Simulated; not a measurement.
Geometry relaxation, with input and output: LaTl

The run: geometry relaxation of LaTl (slab, 4 atoms in the cell). Method and program: DFT, r2SCAN, plane waves, PAW.

The input holds or restrains some coordinates. Forces given for the steps count only the free coordinates.

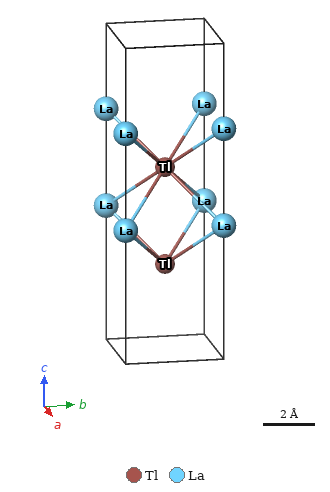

*The structure as given in the input (ball-and-stick view of the cell of the calculation, with the vacuum cut short, seen slightly off an axis). An atom can appear more than once, as a periodic image.*

Input file
```yaml
crystal:
  lattice:
    - [3.9775134598, 0.0, 0.0]
    - [0.0, 3.9775134598, 0.0]
    - [0.0, 0.0, 22.9662701897]
  atoms:
    - { symbol: Tl, position: [0.5, 0.5, 0.3701079857] }
    - { symbol: La, position: [0.0, 0.0, 0.4567026619] }
    - { symbol: Tl, position: [0.5, 0.5, 0.5432973381] }
    - { symbol: La, position: [0.0, 0.0, 0.6298920143] }
basis:
  ecutwfc: "30 meV"
kpoints:
  mp_grid: { grid: [7, 7, 1] }
hamiltonian:
  xc: r2scan
scf:
  occupations: { method: gaussian, width: 0.1 }
  max_iter: 75
output:
  forces: true
  eigenvalues: true
relax:
  adjacent_minimum: "off"
  f_tol: 0.03
  max_steps: 70
  constraints: [{ sites: [0, 1] }]
efield:
  axis: 3
  dipole_correction: true
  ramp_width: 0.04
```

Launch command:
```bash
dft run input.yaml --threads 4 --pin off --max-ram 10240MiB --backend cpu --events-out ev --progress --plain --runs-dir out
```

What the program printed
```
Error: inconsistent input (basis.ecutwfc, kpoints): the smallest per-k basis holds n_pw = 0 plane waves (k-point 1, counted from 0 among those solved) but the deck needs at least 25 band(s) per channel, and no run solves more bands than the smallest per-k basis has plane waves; raise basis.ecutwfc until the smallest per-k basis, which caps the automatic band count, holds at least 25 plane waves
```

What the run reported

- outcome: refused by the program
- hardware: 4 threads of Intel Xeon (Sapphire Rapids), 16 GiB of memory available, shared host

The input was spoiled on purpose: a cutoff in the wrong unit (`basis.ecutwfc`). The program refused the input: “inconsistent input (basis.ecutwfc, kpoints): the smallest per-k basis holds n_pw = 0 plane waves (k-point 1, counted from 0 among those solved) but the deck needs at least 25 band(s) per channel, and no run solves more bands than the smallest per-k basis has plane waves …”

Timing: the run behind this (4 atoms in its input) lasted 0.17 s of wall time on 4 threads of Intel Xeon Platinum 8488C (Sapphire Rapids). The machine was shared, so the time is rough. The program was a development build.
